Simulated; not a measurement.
# ScCl3 monolayer in a perpendicular field, part 2 of 4

Aim: how the ScCl3 monolayer screens a field along its normal, and what the field does to its bands. A positive field points along +c.

Plane-wave DFT, PBE-D3(BJ), built-in PAW (the session's first sound run).

So far, gap on the k-mesh (eV): step 2 (relaxation) 3.87.

### Step 3. Single point, field 0, start network

A sawtooth potential applies the field, turning back in the middle of the vacuum. With the dipole correction the typed value is the field outside the slab. The induced dipole is small, so the SCF threshold is tight.

The cell differs from the one that the last finished run ended in (c 37.156 → 20.846 Å).

Contents of input.yaml:

```yaml
crystal:
  lattice:
    - [6.3704090283, 0.0, 0.0]
    - [-3.1852045142, 5.516936051, 0.0]
    - [0.0, 0.0, 20.8464480067]
  atoms:
    - { symbol: Cl, position: [0.6411926181, 0.0, 0.4317282252] }
    - { symbol: Cl, position: [0.0, 0.6411926181, 0.4317282252] }
    - { symbol: Cl, position: [0.3588073819, 0.3588073819, 0.4317282252] }
    - { symbol: Sc, position: [0.3333333333, 0.6666666667, 0.5] }
    - { symbol: Sc, position: [0.6666666667, 0.3333333333, 0.5] }
    - { symbol: Cl, position: [0.3588073819, 0.0, 0.5682717748] }
    - { symbol: Cl, position: [0.0, 0.3588073819, 0.5682717748] }
    - { symbol: Cl, position: [0.6411926181, 0.6411926181, 0.5682717748] }
kpoints:
  mp_grid: { grid: [12, 12, 1] }
  band_path:
    path: [[0, 0, 0], [0.5, 0, 0], [0.33333333, 0.33333333, 0], [0, 0, 0]]
    npoints: 16
hamiltonian:
  xc: pbe
  dispersion: d3bj
scf:
  occupations: { method: fermi_dirac, width: 0.05 }
  convergence: { dr2_threshold: 1.0e-10 }
efield:
  axis: 3
  dipole_correction: true
  ramp_position: 0.97
  ramp_width: 0.06
  amplitude: 0
output:
  dos: { projected: true, e_range: [-6, 5] }
  bader: true
  write_potential: true
  write_density: true
  volumetric_format: npy
  elf: true
```

Started as:

```console
$ dft run input.yaml --threads 4 --pin off --max-ram 12288MiB --backend cpu --events-out ev --progress --plain --runs-dir out
```

Numbers of over 12 decimals in the logs are rounded to 6 here.

The program printed:

```text
[...]
Crystal: 8 atoms, lattice volume = 732.651 Å³
Basis set: ecut = 420 eV, 14385 PW (Γ)
Bands: 40, of which v1, the nominal top of the filled ones, is band 32 counted from 1 (31 counted from 0)
Symmetry: 6 space group operations
k-points: 19 of 144 (time reversal used)
[...]
SCF iter   1: F=—  HF=-10766.895192 eV  |F-HF|=—  |Δ(HF+E_count)|=         —  Δρ=4.42e-4  dr2=8.29e-4  ethr=1.77e-3  p=0.000 e·Å  D=1.86e-14 V/Å  ΔV_dip=-0.00 eV  dr2_dipole=5.54e-11  V_vac-E_F(+/−)=6.20/6.20 eV  ⟨swp⟩=5.8  Hψ=3070  notcnv=0
efield: sawtooth ramp at fractional position 0.9700 (set: `efield.ramp_position`, or a place that a band, a saddle search or an elastic batch's reference lends), width 0.0600; the density the first Hamiltonian is built on has a dipole p = 0.000 e·Å; the dipole correction subtracts the counter field D = 1.86e-14 V/Å, which shifts the + side's vacuum level by -0.00 eV against the − side's; the planar-averaged density in the ramp window peaks in size at 7.4e-7 e/Å³
[...]
SCF iter   2: F=—  HF=-10766.898230 eV  |F-HF|=—  |Δ(HF+E_count)|=   3.04e-3  Δρ=2.47e-4  dr2=2.31e-4  ethr=1.30e-6  p=-0.000 e·Å  D=-1.20e-6 V/Å  ΔV_dip=0.00 eV  dr2_dipole=1.71e-10  V_vac-E_F(+/−)=6.21/6.21 eV  ⟨swp⟩=3.0  Hψ=1969  notcnv=0  defer=3
[...]
SCF iter  10: F=-10766.898597 eV  HF=-10766.898597 eV  |F-HF|=2.00e-11  |Δ(HF+E_count)|=  1.35e-10  Δρ=3.12e-8  dr2=1.54e-11  ethr=1.00e-12  p=0.000 e·Å  D=1.91e-7 V/Å  ΔV_dip=-0.00 eV  dr2_dipole=2.27e-12  V_vac-E_F(+/−)=6.23/6.23 eV  ⟨swp⟩=6.6  Hψ=2355  notcnv=0
SCF 1 converged in 10 iterations: F = -10766.898597 eV  dr2 = 1.54e-11
[...]
NSCF: frozen V_eff on 49 k-points
efield: sawtooth ramp at fractional position 0.9700 (kept from the solve that this one continues, or follows in the run), width 0.0600; the density the first Hamiltonian is built on has a dipole p = 0.000 e·Å; the dipole correction subtracts the counter field D = 1.91e-7 V/Å, which shifts the + side's vacuum level by -0.00 eV against the − side's; the planar-averaged density in the ramp window peaks in size at 1.3e-7 e/Å³
[...]
SCF converged after 10 iterations
Free energy (F): -10766.898597 eV
[...]
Internal energy: -10766.898597 eV  (E = F + TS)
E sigma→0 (E₀):  -10766.898597 eV
Fermi energy:    -3.445744 eV
Dipole field:    D = -0.000001 V/Å  (p = -0.000004 e·Å, saw-weighted, corrected)
Work function:   Φ+ = 6.2316 eV   Φ− = 6.2316 eV
Levels:          The Fermi level and band energies are counted from a zero that moves with the ramp; work functions are not
[...]
--- Band table (eV; the first three rows and the last of 19) ---
  k-point 0: bands = [... 28 lower, -5.5395, -5.5395, -5.3724, -5.3724, -1.1791, -1.1791, -1.1559, -1.1045, ... 4 higher]
  k-point 1: bands = [... 28 lower, -5.5512, -5.5312, -5.4353, -5.3862, -1.2266, -1.1796, -1.1754, -1.0468, ... 4 higher]
  k-point 2: bands = [... 28 lower, -5.6277, -5.5600, -5.5131, -5.4158, -1.2904, -1.2415, -1.1650, -0.9583, ... 4 higher]
  k-point 18: bands = [... 28 lower, -5.7792, -5.6738, -5.5201, -5.5201, -1.4910, -1.4910, -1.2111, -0.9866, ... 4 higher]
--- Bader charges: 8 sites ---
  site symbol  charge [e]  shift [e]
     0     Cl     -0.6456     0.0002
     1     Cl     -0.6456     0.0002
     2     Cl     -0.6456     0.0002
     3     Sc      1.9367     0.0006
     4     Sc      1.9367     0.0006
     5     Cl     -0.6456     0.0002
     6     Cl     -0.6456     0.0002
     7     Cl     -0.6456     0.0002
  estimated error of the sums over rays = 2.8e-4 e
```

The job ended after 32 s (4 threads of Intel Xeon Platinum 8375C at 2.90GHz (Ice Lake), shared host; peak memory 1.6 GiB; 2.1 min of CPU time).

This step gave:

* dipole along the normal: -3.51e-6 e·Å
* gap along the path: 3.866 eV
* smallest direct gap along the path: 3.866 eV
* ionisation energy, upper face: 8.156 eV
* electron affinity, upper face: 4.290 eV
* gap, the smaller of path and mesh: 3.866 eV

Running mean over a fixed 2.8 Å (it still follows the layers) of the planar mean; the ramp of the sawtooth is left out. Electron's electrostatic potential energy less the Fermi level against z:

| z (Å) | electron's electrostatic potential energy less the Fermi level (eV) |
| --- | --- |
| 3 | 6.23 |
| 4 | 6.23 |
| 5 | 6.23 |
| 6 | 6.22 |
| 7 | 5.71 |
| 8 | 2.24 |
| 9 | -1.12 |
| 10 | -3.48 |
| 11 | -3.38 |
| 12 | -0.536 |
| 13 | 2.83 |
| 14 | 5.93 |
| 15 | 6.22 |
| 16 | 6.23 |
| 17 | 6.23 |

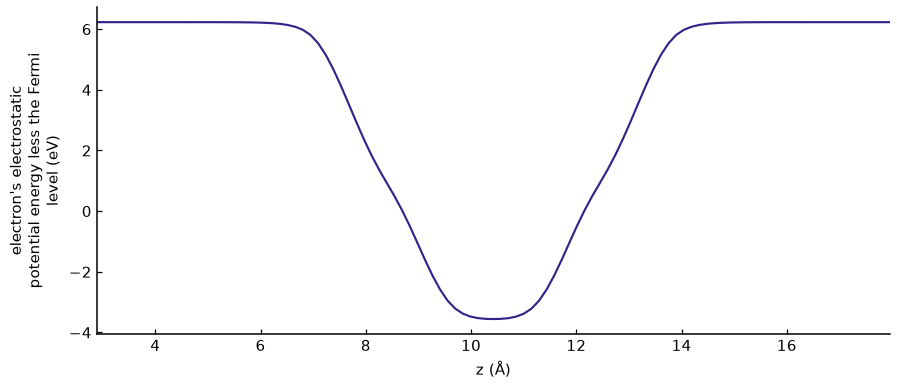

Electron's electrostatic potential energy less the Fermi level, plotted against z.

The density of states has structure finer than the step of the table below, so its rows give means over 0.5 eV, whole bins alone (the curve runs from -6 to 3.51 eV). Peaks (eV: height): -4.59: 41.7, -3.96: 54.1, -3.63: 62.9, -2.20: 31.6, -2.06: 65.3, 2.44: 31.1, 2.71: 36.7.

Density of states against energy, zero at the Fermi level of the run, which the smearing sets inside the gap; means over each step:

| energy (eV) | density of states (states/eV a cell) |
| --- | --- |
| -5.0 | 0 |
| -4.5 | 6.78 |
| -4.0 | 13.1 |
| -3.5 | 14.6 |
| -3.0 | 8.14 |
| -2.5 | 14.4 |
| -2.0 | 12.3 |
| -1.5 | 0 |
| -1.0 | 0 |
| -0.5 | 0 |
| 0.0 | 0 |
| 0.5 | 0 |
| 1.0 | 0 |
| 1.5 | 0 |
| 2.0 | 7.69 |
| 2.5 | 14.6 |
| 3.0 | 2.3e-4 |

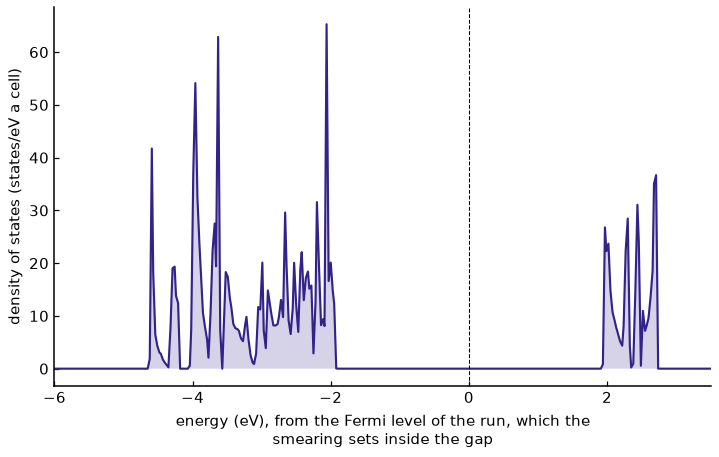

Density of states, plotted against energy.

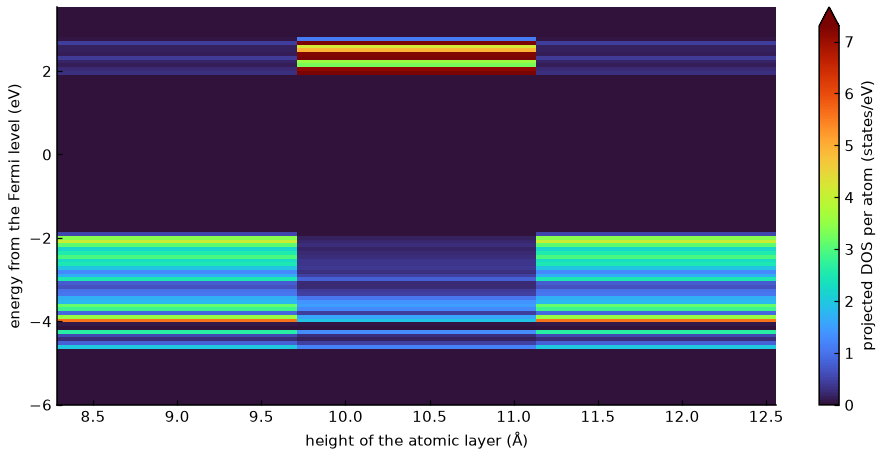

Projected DOS per atom over height of the atomic layer and energy from the Fermi level. Layers: Cl3 Sc2 Cl3 from below.

Electronic bands along the path, in eV, zero at the Fermi level of the run, which the smearing sets inside the gap:

| point | band 29 | band 30 | band 31 | band 32 | band 33 | band 34 | band 35 | band 36 |
| --- | --- | --- | --- | --- | --- | --- | --- | --- |
| Γ | -2.09 | -2.09 | -1.93 | -1.93 | 2.27 | 2.27 | 2.29 | 2.34 |
| M | -2.31 | -2.20 | -2.05 | -1.92 | 1.94 | 2.01 | 2.33 | 2.40 |
| K | -2.33 | -2.23 | -2.07 | -2.07 | 1.95 | 1.95 | 2.23 | 2.46 |
| Γ | -2.09 | -2.09 | -1.93 | -1.93 | 2.27 | 2.27 | 2.29 | 2.34 |

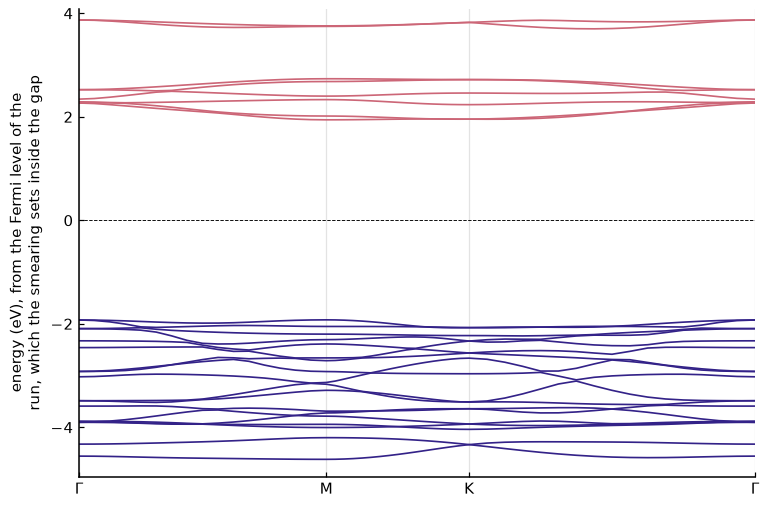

Electronic bands along the path; lines of filled and empty bands in two colours.

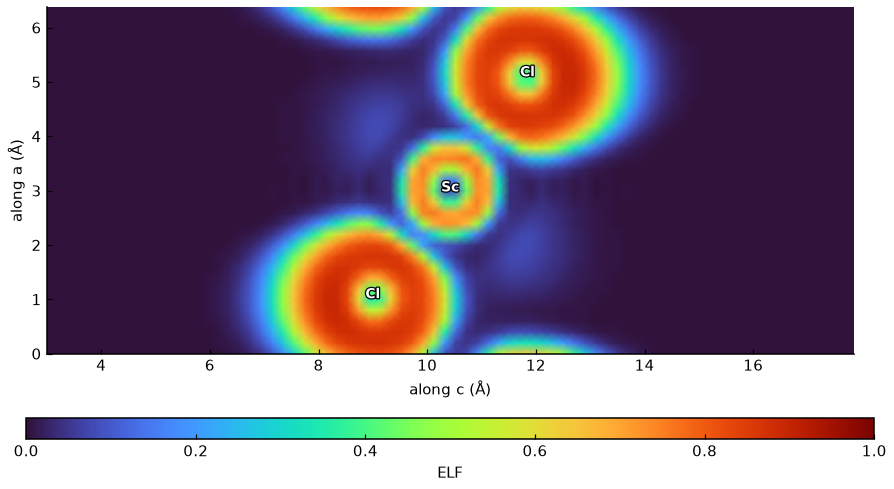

ELF in the ca plane at fractional y = 0.333, with atoms of Cl and Sc within 0.2 Å of it. It is the smooth field of the valence electrons, not physical close to the nuclei. The map starts off the cell's origin, so that atoms lie inside it. The far vacuum is left out of the map.

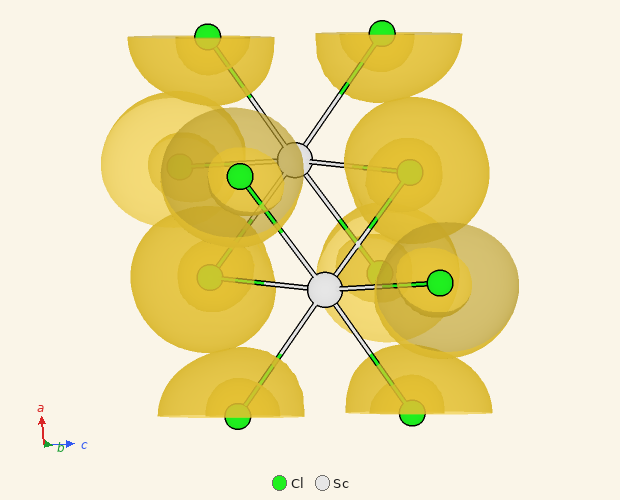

Surface of ELF = 0.82.

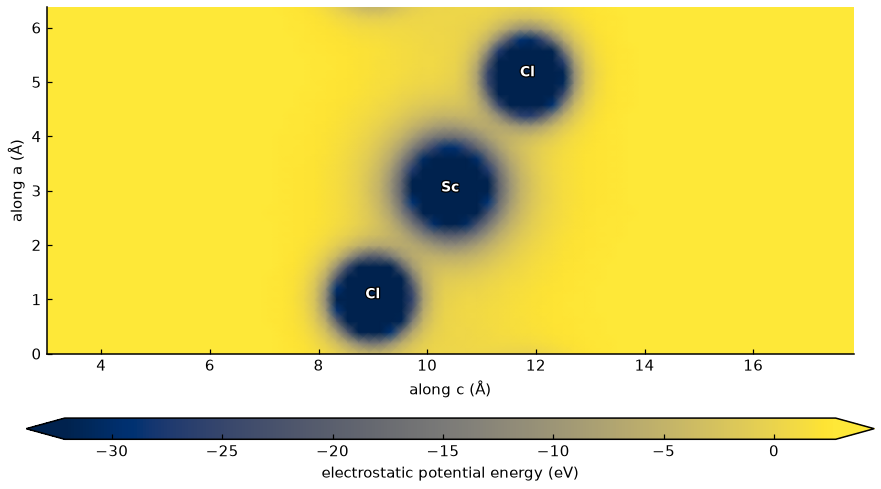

Electrostatic potential energy in the ca plane at fractional y = 0.333, with atoms of Cl and Sc within 0.2 Å of it. With pseudopotentials it is smooth inside the atoms' cores, unlike the true potential. The map starts off the cell's origin, so that atoms lie inside it. The far vacuum is left out of the map.

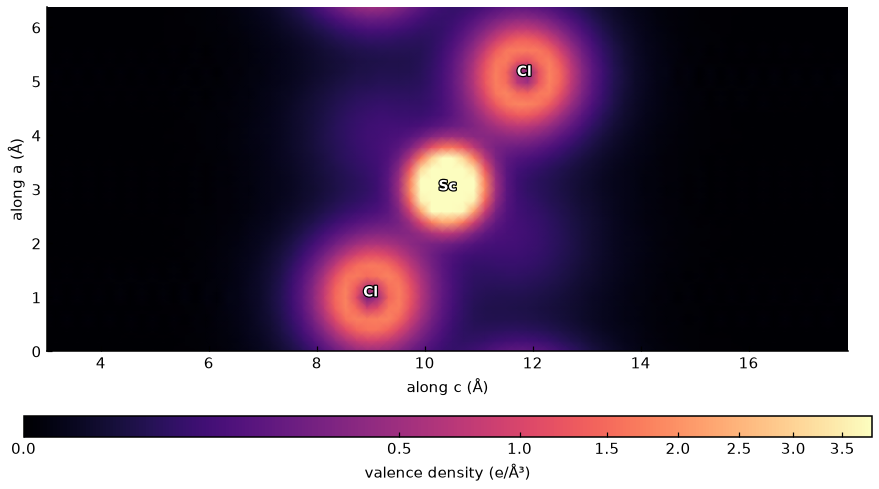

Valence density in the ca plane at fractional y = 0.333, with atoms of Cl and Sc within 0.2 Å of it. It is the smooth field of the valence electrons, not physical close to the nuclei. The map starts off the cell's origin, so that atoms lie inside it. The colour scale is stretched toward low values. The far vacuum is left out of the map.

The gap is 3.87 eV, with the valence edge 8.16 eV and the conduction edge 4.29 eV under the upper vacuum level.

### Step 4. Atoms held, field 0.1 V/Å

input.yaml: that of step 3 with these lines changed.

```diff
@@ -28,8 +28,6 @@
   dipole_correction: true
-  ramp_position: 0.97
-  ramp_width: 0.06
-  amplitude: 0
+  ramp_position: 0.9386
+  ramp_width: 0.1228
+  amplitude: 0.1
 output:
-  dos: { projected: true, e_range: [-6, 5] }
-  bader: true
   write_potential: true
@@ -37,2 +35 @@
   volumetric_format: npy
-  elf: true
```

The program printed:

```text
[...]
Crystal: 8 atoms, lattice volume = 732.651 Å³
Basis set: ecut = 420 eV, 14385 PW (Γ)
Bands: 40, of which v1, the nominal top of the filled ones, is band 32 counted from 1 (31 counted from 0)
Symmetry: 6 space group operations
k-points: 19 of 144 (time reversal used)
[...]
k-point 0: bands = [... 28 lower, -5.5408, -5.5408, -5.3711, -5.3711, -1.1793, -1.1793, -1.1562, -1.1047, ... 4 higher]
  k-point 1: bands = [... 28 lower, -5.5525, -5.5333, -5.4330, -5.3848, -1.2268, -1.1800, -1.1755, -1.0470, ... 4 higher]
  k-point 2: bands = [... 28 lower, -5.6289, -5.5623, -5.5106, -5.4143, -1.2906, -1.2417, -1.1652, -0.9585, ... 4 higher]
  k-point 18: bands = [... 28 lower, -5.7806, -5.6735, -5.5185, -5.5185, -1.4912, -1.4912, -1.2113, -0.9867, ... 4 higher]
[key lines of the parts left out:]
SCF converged after 11 iterations
Free energy (F): -10766.902467 eV
Fermi energy:    -3.445292 eV
Dipole field:    D = 0.019120 V/Å  (p = 0.077416 e·Å, saw-weighted, corrected)
```

The job ended after 19 s (4 threads; peak memory 1.4 GiB).

The dipole is 0.0774 e·Å, and the gap 3.865 eV.

### Step 5. Single point, field -0.1 V/Å

input.yaml: that of step 4 with these lines changed.

```diff
@@ -30,3 +30,3 @@
   ramp_width: 0.1228
-  amplitude: 0.1
+  amplitude: -0.1
 output:
```

The program printed:

```text
[...]
Crystal: 8 atoms, lattice volume = 732.651 Å³
Basis set: ecut = 420 eV, 14385 PW (Γ)
Bands: 40, of which v1, the nominal top of the filled ones, is band 32 counted from 1 (31 counted from 0)
Symmetry: 6 space group operations
k-points: 19 of 144 (time reversal used)
[...]
k-point 0: bands = [... 28 lower, -5.5408, -5.5408, -5.3711, -5.3711, -1.1793, -1.1793, -1.1562, -1.1047, ... 4 higher]
  k-point 1: bands = [... 28 lower, -5.5525, -5.5333, -5.4330, -5.3848, -1.2268, -1.1800, -1.1755, -1.0470, ... 4 higher]
  k-point 2: bands = [... 28 lower, -5.6289, -5.5623, -5.5106, -5.4143, -1.2906, -1.2417, -1.1652, -0.9585, ... 4 higher]
  k-point 18: bands = [... 28 lower, -5.7806, -5.6735, -5.5185, -5.5185, -1.4912, -1.4912, -1.2113, -0.9867, ... 4 higher]
[key lines of the parts left out:]
SCF converged after 11 iterations
Free energy (F): -10766.902467 eV
Fermi energy:    -3.445292 eV
Dipole field:    D = -0.019120 V/Å  (p = -0.077415 e·Å, saw-weighted, corrected)
```

It took 19 s on 4 threads; peak memory 1.4 GiB.

The dipole is -0.0774 e·Å, and the gap 3.865 eV.

### Step 6. Atoms held, field 0.5 V/Å

input.yaml: that of step 5 with these lines changed.

```diff
@@ -28,5 +28,5 @@
   dipole_correction: true
-  ramp_position: 0.9386
-  ramp_width: 0.1228
-  amplitude: -0.1
+  ramp_position: 0.8602
+  ramp_width: 0.2795
+  amplitude: 0.5
 output:
```

The program printed:

```text
[...]
Crystal: 8 atoms, lattice volume = 732.651 Å³
Basis set: ecut = 420 eV, 14385 PW (Γ)
Bands: 40, of which v1, the nominal top of the filled ones, is band 32 counted from 1 (31 counted from 0)
Symmetry: 6 space group operations
k-points: 19 of 144 (time reversal used)
[...]
k-point 0: bands = [... 28 lower, -5.5656, -5.5656, -5.3434, -5.3434, -1.1838, -1.1838, -1.1620, -1.1093, ... 4 higher]
  k-point 1: bands = [... 28 lower, -5.5781, -5.5676, -5.3952, -5.3562, -1.2313, -1.1869, -1.1787, -1.0515, ... 4 higher]
  k-point 2: bands = [... 28 lower, -5.6521, -5.5939, -5.4735, -5.3849, -1.2952, -1.2474, -1.1694, -0.9636, ... 4 higher]
  k-point 18: bands = [... 28 lower, -5.8067, -5.6646, -5.4846, -5.4846, -1.4960, -1.4960, -1.2165, -0.9907, ... 4 higher]
[key lines of the parts left out:]
SCF converged after 11 iterations
Free energy (F): -10766.995395 eV
Fermi energy:    -3.435459 eV
Dipole field:    D = 0.095663 V/Å  (p = 0.387329 e·Å, saw-weighted, corrected)
```

It took 20 s on 4 threads; peak memory 1.4 GiB.

The dipole is 0.387 e·Å, and the gap 3.834 eV.

### Step 7. Single point, field -0.3 V/Å

input.yaml: that of step 6 with these lines changed.

```diff
@@ -28,6 +28,8 @@
   dipole_correction: true
-  ramp_position: 0.8602
-  ramp_width: 0.2795
-  amplitude: 0.5
+  ramp_position: 0.9352
+  ramp_width: 0.1297
+  amplitude: -0.3
 output:
+  dos: { projected: true, e_range: [-6, 5] }
+  bader: true
   write_potential: true
@@ -35 +37,2 @@
   volumetric_format: npy
+  elf: true
```

The program printed:

```text
[...]
Crystal: 8 atoms, lattice volume = 732.651 Å³
Basis set: ecut = 420 eV, 14385 PW (Γ)
Bands: 40, of which v1, the nominal top of the filled ones, is band 32 counted from 1 (31 counted from 0)
Symmetry: 6 space group operations
k-points: 19 of 144 (time reversal used)
[...]
--- Bader charges: 8 sites ---
  site symbol  charge [e]  shift [e]
     0     Cl     -0.6348     0.0002
     1     Cl     -0.6348     0.0002
     2     Cl     -0.6348     0.0002
     3     Sc      1.9365     0.0006
     4     Sc      1.9366     0.0006
     5     Cl     -0.6562     0.0002
     6     Cl     -0.6562     0.0002
     7     Cl     -0.6562     0.0002
  estimated error of the sums over rays = 3.0e-4 e
[key lines of the parts left out:]
SCF converged after 11 iterations
Free energy (F): -10766.933437 eV
Fermi energy:    -3.441625 eV
Dipole field:    D = -0.057373 V/Å  (p = -0.232295 e·Å, saw-weighted, corrected)
```

The job ended after 33 s (4 threads; peak memory 1.6 GiB; 2.2 min of CPU time).

The dipole is -0.232 e·Å, and the gap 3.855 eV.

(Part 2 of 4 ends here.)

[Logs are printed without paths, hosts, clocks, repeated set-up lines and the standing remarks that a program may print on its own settings, such as how far it seeks lower states.]

[Hosts, paths, dates, database ids (printed as entryN), source tags and the programs' standing remarks are cut or masked in the printed files.]

[Maps of the electrostatic potential energy from the program leave out the sawtooth potential of an applied field or a dipole correction, so their vacuum need not be flat; planar profiles and work functions include it.]
